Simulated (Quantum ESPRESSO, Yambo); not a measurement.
# Quasiparticle gap of SnS2 (1T monolayer) in Yambo, part 2 of 2

Aim: the G0W0 gap of SnS2 (1T monolayer) on PBE, step by step.

Quantum ESPRESSO 7.5 and Yambo 5.3.0; PBE and many-body steps on it, plane waves. Known limits of the many-body steps: not at the basis limit; no spin-orbit coupling.

So far. Step 3 (Bands along the symmetry lines): The gap is 1.564 eV, −0.064 eV from the run before at this level. Step 4 (Empty states on the mesh, 6×6×1 mesh, 100 bands): On this mesh the gap is 1.563 eV.

**5. Conversion and set-up**

This step: Yambo 5.3.0; conversion and set-up on PBE, plane waves, norm-conserving pseudopotentials.

The states are converted to the many-body program's format and the q mesh is built.

Started as:

```
(cd o/x.save; p2y > p2y.log; mv SAVE ../..); yambo > setup.log
```

The program printed:

```text
 Yambo, version 5.3.0

 [02] CORE Variables Setup
 =========================

  [02.01] Unit cells
  ==================

  Cell kind             :  HCP
  Atoms in the cell     :  Sn  S
  number of Sn atoms    :  1
  number of S  atoms    :  2

  List of atomic masses
  Mass of Sn    :  118.7100
  Mass of S     :  32.06000

  List of atomic coordinates    : [cc]
  Sn1       :   0.00000   0.00000  14.17295  order 1
  S1       : -0.41306E-09   4.0422       16.970      order 2
  S2       :   3.50068   2.02112  11.37561  order 3

  Alat factors          :   7.00137   6.06336  28.34589 [a.u.]
  Direct lattice volume :   1203.34    [a.u.]
  Direct lattice vectors:  A[ 1 ]  A[ 2 ]  A[ 3 ]
   A[ 1 ]:   1.0000      0.31166E-10   0.0000      [iru]
    7.0014      0.18897E-09   0.0000      [cc]
   A[ 2 ]: -0.500000  1.000000  0.000000  [iru]
  -3.500685  6.063364  0.000000  [cc]
   A[ 3 ]:  0.000000  0.000000  1.000000  [iru]
    0.00000   0.00000  28.34589  [cc]

  Recip. lattice volume :  0.206136 [a.u.]
  Recip. lattice vectors:  B[ 1 ]  B[ 2 ]  B[ 3 ]
   B[ 1 ]:  1.000000  0.500000  0.000000  [iku]
   0.897422  0.518127 -0.000000  [cc]
   B[ 2 ]: -0.31166E-10   1.0000       0.0000      [iku]
  -0.27969E-10   1.0363       0.0000      [cc]
   B[ 3 ]:  0.000000  0.000000  1.000000  [iku]
   0.000000 -0.000000  0.221661  [cc]

  [02.02] Symmetries
  ==================

  Inversion symmetry    : yes
  Spatial inversion     : yes
  Inversion index       :   7
  K-space Time-reversal : no
  Magnetic symmetries   : no
  Group table correct   : yes
  Symmetries units      :  [cc]

   [S  1]:   1.0000     -0.29932E-26   0.0000     -0.55722E-16   1.0000       0.0000       0.0000       0.0000       1.0000
   [S  2]:   1.0000      0.53982E-10   0.0000      0.31166E-10  -1.0000       0.0000       0.0000       0.0000      -1.0000
   [S  3]: -0.500000  0.866025  0.000000 -0.866025 -0.500000  0.000000  0.000000  0.000000  1.000000
[...]
[S 11]:  0.500000  0.866025  0.000000  0.866025 -0.500000  0.000000  0.000000  0.000000  1.000000
   [S 12]:  0.500000 -0.866025  0.000000 -0.866025 -0.500000  0.000000  0.000000  0.000000  1.000000

  [02.03] Reciprocal space
  ========================

  nG shells         :   5603
  nG charge         :  125187
  nG WFs            :  18625
  nC WFs            :  15646
  G-vecs. in first 80 shells:  [ Number ]
     1    3    5    7    9   15   27   29   41
    53   55   67   79   81   93   95  101  113
   125  137  149  151  163  175  181  193  205
[...]
787   811   823   835   847   871   873   885
  ...
  Shell energy in first 80 shells:  [ mHa ]
[...]
4583.32      4604.33      4642.78      4688.71      4815.10      4832.20      4856.77      4930.47      4962.15
    5053.30      5120.23      5148.36      5225.27      5330.66      5352.01      5446.37      5527.54      5685.27
[...]
K/Q-points units:
  rlu = crystal or reduced units; cc = cartesian coordinates; iku = interal k-units

  K [1]          [rlu]:  0.000000  0.000000  0.000000
         WF components:  15641
  K [2]          [rlu]: -0.43305E-27  0.16667       0.0000
         WF components:  15646
  K [3]          [rlu]: -0.24817E-26  0.33333       0.0000
         WF components:  15634
  K [4]          [rlu]:  0.44764E-26 -0.50000       0.0000
         WF components:  15632
  K [5]          [rlu]:  0.166667  0.166667  0.000000
         WF components:  15636
  K [6]          [rlu]:  0.166667  0.333333  0.000000
         WF components:  15646
  K [7]          [rlu]:  0.333333  0.333333  0.000000
         WF components:  15642

  [02.05] Energies & Occupations
  ==============================

  [X] === General ===
  [X] Electronic Temperature                        :  0.000000  0.000000 [eV K]
  [X] Bosonic    Temperature                        :  0.000000  0.000000 [eV K]
  [X] Finite Temperature mode                       : no
  [X] El. density                                   :  0.19067E+24 [cm-3]
  [X] Fermi Level                                   : -1.472908 [eV]

  [X] === Gaps and Widths ===
  [X] Conduction Band Min                           :  1.563148 [eV]
  [X] Valence Band Max                              :  0.000000 [eV]
  [X] Filled Bands                                  :  17
  [X] Empty Bands                                   :   18  100
  [X] Direct Gap                                    :  1.797267 [eV]
  [X] Direct Gap localized at k                     :   4
  [X] Indirect Gap                                  :  1.563148 [eV]
  [X] Indirect Gap between kpts                     :   2   4
  [X] Last valence band width                       :  0.560806 [eV]
  [X] 1st conduction band width                     :  1.274001 [eV]

  E @ K [1]:  [eV]
  -128.7679  -84.5429  -84.5429  -84.5401  -20.7563  -20.7563  -20.7233  -20.7001
[...]
occ @ K [1]
[...]
E @ K [2]:  [eV]
[...]
occ @ K [2]
[...]
E @ K [3]:  [eV]
[...]
occ @ K [3]
[...]
E @ K [4]:  [eV]
[...]
occ @ K [4]
[...]
E @ K [5]:  [eV]
[...]
occ @ K [5]
[...]
E @ K [6]:  [eV]
[...]
occ @ K [6]
[...]
E @ K [7]:  [eV]
[...]
occ @ K [7]
[...]
0.000000  0.000000  0.000000  0.000000  0.000000  0.000000  0.000000  0.000000
   0.000000  0.000000  0.000000  0.000000  0.000000  0.000000  0.000000  0.000000

 [03] Transferred momenta grid and indexing
 ==========================================

 IBZ Q-points                                      :   7
 BZ  Q-points                                      :   36

 K/Q-points units:
 rlu = crystal or reduced units; cc = cartesian coordinates; iku = interal k-units

 Q [1]          [rlu]:  0.000000  0.000000  0.000000
 Q [2]          [rlu]: -0.10724E-16  0.16667       0.0000
 Q [3]          [rlu]: -0.21447E-16  0.33333       0.0000
 Q [4]          [rlu]:  0.32171E-16 -0.50000       0.0000
 Q [5]          [rlu]:  0.166667  0.166667  0.000000
 Q [6]          [rlu]:  0.166667  0.333333  0.000000
 Q [7]          [rlu]:  0.333333  0.333333  0.000000

  [03.01] X indexes
  =================

   [03.01.01] Sigma indexes
   ========================

 [06] Game Over & Game summary
```

**6. Screening and self-energy, 6×6×1 mesh, 100 bands, screening to 108.8 eV**

Now the one-shot GW correction: screening in the RPA, then the self-energy of the levels asked for.

This step: G0W0 on PBE, plane waves, norm-conserving pseudopotentials.

gw1.in

```
HF_and_locXC
gw0
dyson
ppa
em1d
rim_cut
rim_w
RandQpts= 3000000
RandGvec= 100 RL
CUTGeo= "slab z"
RandGvecW= 9 RL
EXXRLvcs= 84 Ry
VXCRLvcs= 336 Ry
Chimod= "HARTREE"
% BndsRnXp
 1 | 100 |
%
NGsBlkXp= 8 Ry
% LongDrXp
 1 | 1 | 0 |
%
% GbndRnge
 1 | 100 |
%
DysSolver= "n"
ExtendOut
PPAPntXp= 27.21138 eV
% QPkrange
 2 | 2 | 16 | 19 |
 4 | 4 | 16 | 19 |
 1 | 1 | 16 | 19 |
%
```

Started as:

```
OMP_NUM_THREADS=2 mpirun -n 4 yambo -F gw1.in -J gw1 -C gw1 > gw1.log
```

The program printed:

```text
 Yambo, version 5.3.0

 [02] CORE Variables Setup
 =========================

  [... cell, symmetries and grids as in the set-up ...]

  [02.05] Energies & Occupations
  ==============================

  [X] === General ===
  [X] Electronic Temperature                        :  0.000000  0.000000 [eV K]
  [X] Bosonic    Temperature                        :  0.000000  0.000000 [eV K]
  [X] Finite Temperature mode                       : no
  [X] El. density                                   :  0.19067E+24 [cm-3]
  [X] Fermi Level                                   : -1.472908 [eV]

  [X] === Gaps and Widths ===
  [X] Conduction Band Min                           :  1.563148 [eV]
  [X] Valence Band Max                              :  0.000000 [eV]
  [X] Filled Bands                                  :  17
  [X] Empty Bands                                   :   18  100
  [X] Direct Gap                                    :  1.797267 [eV]
  [X] Direct Gap localized at k                     :   4
  [X] Indirect Gap                                  :  1.563148 [eV]
  [X] Indirect Gap between kpts                     :   2   4
  [X] Last valence band width                       :  0.560806 [eV]
  [X] 1st conduction band width                     :  1.274001 [eV]

 [03] Transferred momenta grid and indexing
 ==========================================

 IBZ Q-points                                      :   7
 BZ  Q-points                                      :   36

 K/Q-points units:
 rlu = crystal or reduced units; cc = cartesian coordinates; iku = interal k-units

 Q [1]          [rlu]:  0.000000  0.000000  0.000000
 Q [2]          [rlu]: -0.10724E-16  0.16667       0.0000
 Q [3]          [rlu]: -0.21447E-16  0.33333       0.0000
 Q [4]          [rlu]:  0.32171E-16 -0.50000       0.0000
 Q [5]          [rlu]:  0.166667  0.166667  0.000000
 Q [6]          [rlu]:  0.166667  0.333333  0.000000
 Q [7]          [rlu]:  0.333333  0.333333  0.000000

 [04] Coloumb potential Random Integration (RIM)
 ===============================================

 Performing RIM of v_slab

  [04.01] RIM initialization
  ==========================

  * Diagonal components only detected *

  8 x (sBL volume)        :  0.045808 [a.u.]
  sBZ random points       :  3000000
  Points outside the sBZ  :  24000829
  RL volume               :  0.206136 [a.u.]
  Integrated volume       :  0.206128 [a.u.]

  [04.02] RIM integrals
  =====================

  Gamma point sphere radius             :  0.040553 [a.u.]
  Points outside the sphere             :  2398884
  [Int_sBZ(q=0) 1/q^2]*(Vol_sBZ)^(-1/3) =:  7.515217
                                 should be <:  7.795600

  Summary of Coulomb integrals for non-metallic bands |Q|[au] RIM/Bare

  Q [1] 0.100000E-4 0.964033 * Q [2] 0.172709 1.010439
  Q [5] 0.299141 1.028269 * Q [3] 0.345418 1.025741
  Q [6] 0.456945 1.018321 * Q [4] 0.518127 1.014873
  Q [7] 0.598282 1.011508
  Non-periodic chartesian directions : none
  Optical renormalization            :  28.34589 [au]
  Polarizability dimension           : length

 [05] Coloumb potential CutOffslab
 =================================

 Cut directionsZ
 Slab Cutoff:Z
 Symmetry test passed : yes

 [06] Dipoles
 ============

  [06.01] Setup: observables and procedures
  =========================================

  [WARNING] [x,Vnl] slows the Dipoles computation. To neglect it rename the ns.kb_pp file

 [07] Dynamic Dielectric Matrix (PPA)
 ====================================

 [WR./gw1//ndb.pp]---------------------------------------------------------------
  Brillouin Zone Q/K grids (IBZ/BZ)                :    7   36    7   36
  RL vectors                                       :  18639 [WF]
  Coulomb cutoff potential                         : slab z
  Electronic Temperature                           :  0.000000 [K]
  Bosonic    Temperature                           :  0.000000 [K]
  PPA    diel. fun.  energies                      : Perdew, Burke & Ernzerhof(X)+Perdew, Burke & Ernzerhof(C)
  wavefunctions                                    : Perdew, Burke & Ernzerhof(X)+Perdew, Burke & Ernzerhof(C)
  Global Gauge                                     : length
  X matrix size                                    :   475
  X band range                                     :    1  100
  X e/h energy range                               : -1.000000 -1.000000 [eV]
  X Time ordering                                  : R
  X Hxc Kernel                                     : HARTREE
  X Drude frequency                                :  0.000000  0.000000
  X poles                                          :  100.0000 [o/o]
  RL vectors in the sum                            :  18639
  [r,Vnl] included                                 : yes
  Field direction                                  :  0.707107E-5  0.707107E-5   0.00000
  BZ energy Double Grid                            : no
  BZ energy DbGd points                            : 0
  BZ Q point size factor                           : -1.000000
  X Optical Averaged directions                    : none

 [08] Local Exchange-Correlation + Non-Local Fock
 ================================================

 [VXC] Plane waves :  125187
 [EXS] Plane waves :  15665

 QP @ state[ 1 ] K range:  1  2
 QP @ state[ 1 ] b range:  16  19
 QP @ state[ 2 ] K range:   4   4
 QP @ state[ 2 ] b range:  16  19

 [xc] Functional : Perdew, Burke & Ernzerhof(X)+Perdew, Burke & Ernzerhof(C)
 [xc] LIBXC used to calculate xc functional
  PP Number of Atomic Species                      :  2
  NLCC RL compoments                               :  125187
  PP Number of Atomic Species                      :  2
  NLCC RL compoments                               :  125187

 [xc] E_xc :  -22.34428 [Ha]
      E_xc :  -44.68856 [Ry]

  Local XC kind (lXC) : Perdew, Burke & Ernzerhof(X)+Perdew, Burke & Ernzerhof(C)
  Non-Local XC kind (nlXC) : Hartree-Fock

  Corrections @ K [1] :  [eV]
 <16|nlXC|16> = -16.03824 -0.11827E-16 <16|lXC|16> = -13.56242  0.000000
 <17|nlXC|17> = -16.03823 -0.77238E-18 <17|lXC|17> = -13.56242  0.000000
 <18|nlXC|18> = -9.232954 -0.13062E-17 <18|lXC|18> = -12.72255  0.000000
 <19|nlXC|19> = -6.687450 -0.13803E-17 <19|lXC|19> = -10.93137  0.000000

  Corrections @ K [2] :  [eV]
 <16|nlXC|16> = -15.66620  0.80734E-17 <16|lXC|16> = -12.40260  0.000000
 <17|nlXC|17> = -15.99789 -0.88861E-17 <17|lXC|17> = -13.50484  0.47204E-16
 <18|nlXC|18> = -9.729946 -0.28388E-17 <18|lXC|18> = -13.51639 -0.94408E-16
 <19|nlXC|19> = -6.545914 -0.12652E-17 <19|lXC|19> = -10.89920  0.000000

  Corrections @ K [4] :  [eV]
 <16|nlXC|16> = -15.91974 -0.16094E-16 <16|lXC|16> = -12.81513  0.000000
 <17|nlXC|17> = -15.98566  0.52596E-17 <17|lXC|17> = -13.33579  0.37763E-15
 <18|nlXC|18> = -9.005770 -0.13343E-17 <18|lXC|18> = -12.41370  0.94408E-16
 <19|nlXC|19> = -6.372814 -0.20117E-17 <19|lXC|19> = -10.74007  0.18882E-15

 [09] Dyson equation: Newton solver
 ==================================

  [09.01] RIM-W interpolation
  ===========================

  [WARNING] RIM-W works only for 2D semiconductors with slab cutoff
  Found compatible q grid: 2D
  q_min[ 1 ]:  0.16667      0.43316E-11   0.0000     [rlu]
   0.166667  0.083333  0.000000 [iku]
  q_min[ 2 ]:  0.43909E-11  0.16667       0.0000     [rlu]
  -0.80350E-12  0.16667       0.0000     [iku]
  G-vectors :   9
  G-vectors loaded:   63
  Number of interpolated frequencies:  2

  Evaluating coefficients q = 0
  Evaluating coefficients q = 0

  [09.02] RIM-W integrals
  =======================

  8 x (sBL volume)        :  0.045808 [a.u.]
  sBZ random points       :  3000000
  Points outside the sBZ  :  24000829
  RL volume               :  0.206136 [a.u.]
  Integrated volume       :  0.206128 [a.u.]

  [09.03] RIM integrals
  =====================

  Comparison between head Wc = W - v averages: < Wc > [au] RIM-W/RIM

   < -Wc [Q = 1] > 0.287012E-1 0.269432E-4 * < -Wc [Q = 2] > 0.005041 0.004863
   < -Wc [Q = 3] > 0.958108E-3 0.940381E-3 * < -Wc [Q = 4] > 0.330958E-3 0.327312E-3
   < -Wc [Q = 5] > 0.001386 0.001358 * < -Wc [Q = 6] > 0.469722E-3 0.464971E-3
   < -Wc [Q = 7] > 0.228821E-3 0.227647E-3

  Comparison between head Wc = W - v averages: < Wc > [au] RIM-W/RIM

   < -Wc [G = 1,G`=0] > 0.287012E-1 0.269432E-4 * < -Wc [G = 2,G`=0] >-0.001883 0.000000
   < -Wc [G = 3,G`=0] >-0.001883 0.000000 * < -Wc [G = 4,G`=0] > 0.746121E-5  0.00000
   < -Wc [G = 5,G`=0] > 0.747893E-5  0.00000 * < -Wc [G = 6,G`=0] > 0.135948E-3  0.00000
   < -Wc [G = 7,G`=0] > 0.135928E-3  0.00000 * < -Wc [G = 8,G`=0] >-0.291924E-4  0.00000
   < -Wc [G = 9,G`=0] >-0.291909E-4  0.00000

 [10] G0W0 (W PPA)
 =================

 [  GW  ] Bands range     :    1  100
 [GW/PPA] G damping       :  0.100000 [eV]

 QP @ state[ 1 ] K range:  1  2
 QP @ state[ 1 ] b range:  16  19
 QP @ state[ 2 ] K range:   4   4
 QP @ state[ 2 ] b range:  16  19

  Sc/G bands                                       :    1  100
  Sc/G damping                                     :  0.100000 ev
  Sc bands terminator                              : no
  Sx RL components                                 :  15665

  QP @ state[ 1 ] K range                          :  1  2
  QP @ state[ 1 ] b range                          :  16  19
  QP @ state[ 2 ] K range                          :   4   4
  QP @ state[ 2 ] b range                          :  16  19
  GF energies kind                                 : Perdew, Burke & Ernzerhof(X)+Perdew, Burke & Ernzerhof(C)
  GF WF`s kind                                     : Perdew, Burke & Ernzerhof(X)+Perdew, Burke & Ernzerhof(C)
  Xs energies kind                                 : Perdew, Burke & Ernzerhof(X)+Perdew, Burke & Ernzerhof(C)
  Xs WF`s kind                                     : Perdew, Burke & Ernzerhof(X)+Perdew, Burke & Ernzerhof(C)

 [14] Game Over & Game summary
```

Numbers from this step:

```yaml
g0w0_gap_on_the_points_computed: 3.117 eV
starting_gap_on_the_mesh: 1.563 eV
k_of_the_valence_top: 0, 0.1667, 0
k_of_the_conduction_bottom: 0, -0.5, 0
least_direct_g0w0_gap_on_the_computed_points: 3.400 eV
z_at_the_valence_top: 0.7560
z_at_the_conduction_bottom: 0.7826
```

The gap on the mesh goes from 1.56 eV to 3.12 eV, a correction of +1.55 eV. The start differs from the 1.63 eV found before because the two sample other k points.

Limits: finite bands, cutoff and mesh; no spin-orbit coupling. v1 is the top filled band, c1 the lowest empty one. Levels before and after the correction, in eV, zero at the valence-band top of each column:

```
           conduction bottom  valence top
Kohn-Sham               1.56         0.00
     G0W0               3.12         0.00
```

```csv
,level,energy (eV)
Kohn-Sham,(0 0.167 0) v2,-0.613
Kohn-Sham,(0 0.167 0) v1,0.000
Kohn-Sham,(0 0.167 0) c1,2.837
Kohn-Sham,(0 0.167 0) c2,4.634
Kohn-Sham,(0 -0.5 0) v2,-0.429
Kohn-Sham,(0 -0.5 0) v1,-0.234
Kohn-Sham,(0 -0.5 0) c1,1.563
Kohn-Sham,(0 -0.5 0) c2,4.796
G0W0,(0 0.167 0) v2,-0.844
G0W0,(0 0.167 0) v1,0.000
G0W0,(0 0.167 0) c1,4.515
G0W0,(0 0.167 0) c2,6.137
G0W0,(0 -0.5 0) v2,-0.613
G0W0,(0 -0.5 0) v1,-0.283
G0W0,(0 -0.5 0) c1,3.117
G0W0,(0 -0.5 0) c2,6.277
```

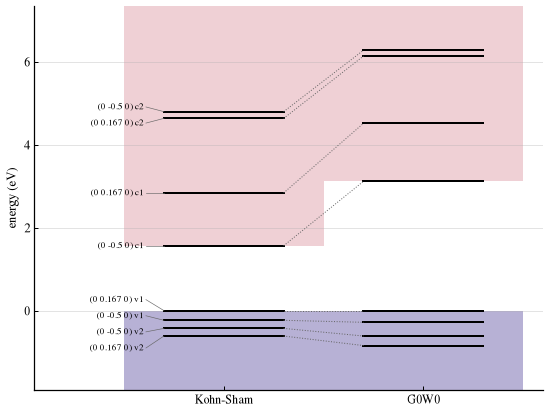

Levels before and after the correction. Shaded: valence and conduction bands.

**7. Where the time went**

Times are wall times on the hardware named with each run, good to a factor of about two.

```csv
step,time,memory (GiB)
ground state,12 s,1.2
bands along the symmetry lines,6.4 s,1.0
empty states on the mesh,11 s,1.1
```

**8. Summary of results**

```
PBE gap              : 1.56 eV, indirect
G0W0 gap on the mesh : 3.12 eV
GW settings          : 6×6×1 mesh, 100 bands, screening to 108.8 eV, Godby-Needs plasmon pole
known limits         : not at the basis limit; no spin-orbit coupling
```

In words: G0W0 moves the gap on the mesh from 1.56 eV to 3.12 eV (+1.55 eV), with Z of 0.76 and 0.78 at the edges. Only 3 of the mesh's irreducible points were corrected, so a valley elsewhere could overtake. The dearest step here is «screening and self-energy». Bands and cutoff are finite, so the gap is not at the basis limit. The miss can reach some tenths of an eV and take either sign; the mesh is an error of its own. In the G0W0 run levels were corrected at 3 k points alone, so a gap called «on the mesh» is the least over those, and an edge elsewhere would be missed. The many-body steps are scalar-relativistic: spin-orbit coupling is not in them.

[Paths, hosts, dates, memory and timing lines, banners, echoed tables and standing remarks are left out of the program output.]

[Logs are printed without paths, hosts, clocks, repeated set-up lines and the standing remarks that a program may print on its own settings, such as how far it seeks lower states.]

[Runs of the session that timed out or met a known fault of the program may be left out.]

[Hosts, paths, dates, database ids (printed as entryN), source tags and the programs' standing remarks are cut or masked in the printed files.]
